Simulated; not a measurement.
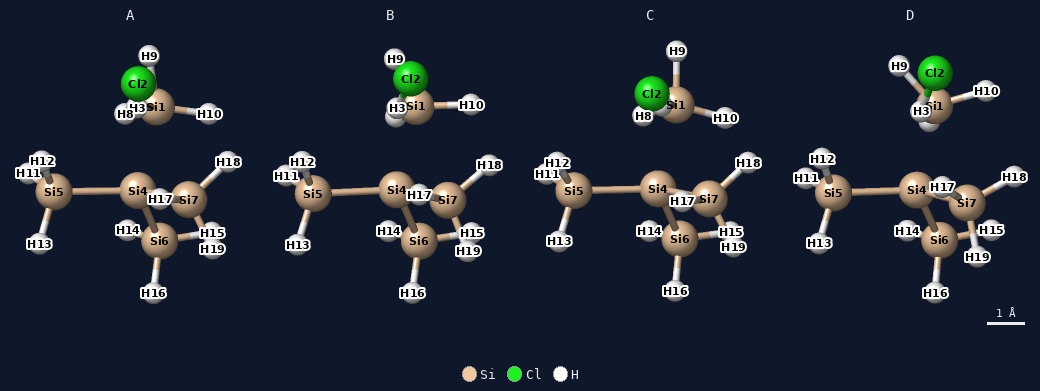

4 geometries from one constrained relaxation of Si5H13Cl, in shuffled order. A ball-and-stick model, seen from a free direction.

The reaction that was planned forms Si1–Si4, Cl2–H3 and breaks Si1–Cl2, H3–Si4 (atoms numbered from 1 in input order).

Method: RKS PBE0-D4/def2-SVP. Settings: held fixed: the distance between atoms 1 (Si) and 4 (Si), the distance between atoms 2 (Cl) and 3 (H), the distance between atoms 1 (Si) and 2 (Cl), the distance between atoms 3 (H) and 4 (Si), counting from 1; force threshold 0.04 eV/Å; at most 150 steps.

### Order the frames from highest to lowest energy.

C, A, B, D. They are steps 0, 3, 6, 11, at +12.2 kcal/mol, +3.22 kcal/mol, +1.58 kcal/mol relative to the last. H9 moves most after the best rigid fit: 1.12 Å. Largest moves by element: H 1.12 Å, Cl 0.86 Å, Si 0.15 Å. Near-neighbour distances that change, for instance: Cl2–Si7 3.295 → 3.677 Å, Si1–H3 1.793 → 2.138 Å, Si5–H12 1.457 → 1.494 Å, Si1–H8 1.468 → 1.498 Å. Among the angles between lasting bonds that change: H9–Si1–H10 104.3° → 112.8°, Si4–Si5–H12 115.5° → 109.6°, H8–Si1–H9 103.6° → 108.8°. Among other motions, groups turn about Si4–Si7 by about 20°. The energy falls by 12.2 kcal/mol in 11 geometry steps. The largest force component left free by the constraints goes from 0.82 to 0.036 eV/Å.

Run time: the PBE0-D4/def2-SVP run behind this (19 atoms in its input) needed 34 s of wall time on one NVIDIA H100 GPU, with 4 threads of AMD EPYC 7R13. Launch command: `dft run in.yaml --threads 4 --pin off --events-out ev --progress --plain --max-ram 66560MiB --backend cuda --devices 0, --max-vram 37GiB`. The host and GPU were shared, so the time is rough. The program was a development build.
